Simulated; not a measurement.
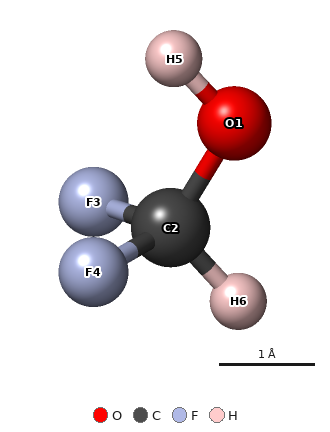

The input geometry (ball-and-stick view, seen at an oblique angle; atoms are numbered from 1 in the order of the input).

**Single-point calculation, with input and output: CH$_{2}$F$_{2}$O**

- system: CH$_{2}$F$_{2}$O, SMILES OC(F)F
- method: MRCI/cc-pV(D+d)Z, RHF

The geometry comes from this level: PBE0-D4/def2-TZVP.

### Input
```yaml
crystal:
  periodic: [false, false, false]
  atoms:
    - {symbol: O, position_ang: [0.095100, 0.985600, -0.438500]}
    - {symbol: C, position_ang: [0.060600, -0.137800, 0.302200]}
    - {symbol: F, position_ang: [0.876300, -1.092500, -0.208200]}
    - {symbol: F, position_ang: [-1.179700, -0.684300, 0.315100]}
    - {symbol: H, position_ang: [-0.176600, 0.772900, -1.340300]}
    - {symbol: H, position_ang: [0.366200, 0.092100, 1.323500]}
basis:
  gaussian:
    orbitals: cc-pV_D+d_Z.json
total_charge: 0
correlation:
  method: fic_mrcisd_q
  active_space: {window: {electrons: 4, orbitals: 4}}
  electrons: outside_noble_gas
accuracy: low
```

Hardware: 1 thread of Arm Neoverse V1, 24 GiB of memory available, shared host.

Command:
```bash
dft run in.yaml --threads 1 --pin off --max-ram 2610MiB --events-out events.jsonl --progress --plain --runs-dir runs
```

### Log
```
Functional definition: HF
  name "HF"
  exchange = exact_x
  correlation = 0
602 factors; integrals over basis functions are off by at most 1.0e-3 eV
mean field evaluation 1: about -8508.6474 eV, gradient 3.9e1 eV
mean field evaluation 2: about -8508.7902 eV, gradient 4.0e1 eV
mean field evaluation 4: about -8511.6835 eV, gradient 2.7e0 eV
mean field evaluation 8: about -8511.7163 eV, gradient 1.4e-1 eV
mean field -8511.71637015 eV, -312.7998071544 hartree, gradient 1.3e-6 eV, S^2 0.000000; 0 other end points of the search recorded, 0 dependent functions left out
reference -8511.71637015 eV, -312.7998071544 hartree; 17, 17 occupied and 49, 49 virtual orbitals, 602 factors
state -8513.00796697 eV, -312.8472724622 hartree
contracted CI cycle   1: correlation 0.00000000 eV, 0.0000000000 hartree, residual 5.03e1 eV
contracted CI cycle   2: correlation -15.62718291 eV, -0.5742883793 hartree, residual 7.23e0 eV
contracted CI cycle   3: correlation -16.02396062 eV, -0.5888696915 hartree, residual 1.53e0 eV
contracted CI cycle   4: correlation -16.04499556 eV, -0.5896427111 hartree, residual 4.09e-1 eV
contracted CI cycle   5: correlation -16.04676857 eV, -0.5897078680 hartree, residual 1.37e-1 eV
contracted CI cycle   6: correlation -16.04695111 eV, -0.5897145763 hartree, residual 4.32e-2 eV
contracted CI cycle   7: correlation -16.04696985 eV, -0.5897152649 hartree, residual 1.43e-2 eV
contracted CI cycle   8: correlation -16.04697168 eV, -0.5897153324 hartree, residual 4.06e-3 eV
contracted CI cycle   9: correlation -16.04697185 eV, -0.5897153384 hartree, residual 1.24e-3 eV
state -8513.00796697 eV, -312.8472724622 hartree; corrected -8530.99436965 eV, -313.5082605688 hartree
Total energy: -8530.99436965 eV, -313.5082605688 hartree
```

### Results in brief

- outcome: converged
- total energy: −313.508261 hartree
- SCF energy: −312.799807 hartree
- correlation energy: −0.708453 hartree
- basis functions: 66
- SCF solution under orbital rotations: stable
- wall time: 5.4 s
- peak memory: 0.19 GiB

### Remarks

The input asks for low accuracy.
